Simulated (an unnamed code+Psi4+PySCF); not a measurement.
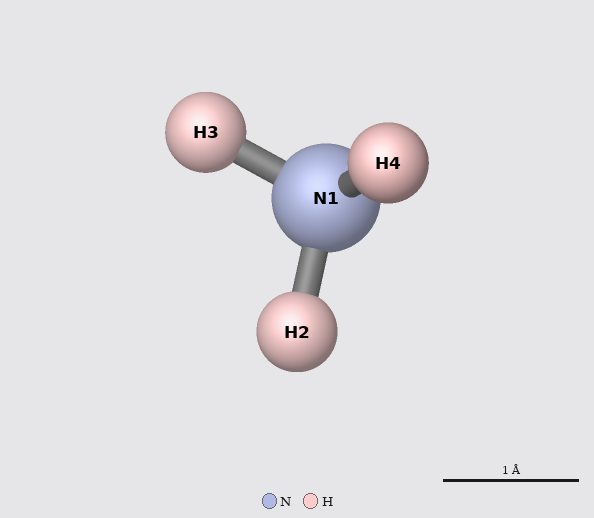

Source: calculation with the unnamed code+Psi4+PySCF.

Numbered structure. Geometry: a fixed input geometry, not necessarily a minimum.

What is the geometry at N1?

N1 has 3 neighbours (H2 at 1.02, H3 at 1.02, H4 at 1.02 Å); the arrangement is trigonal pyramidal.
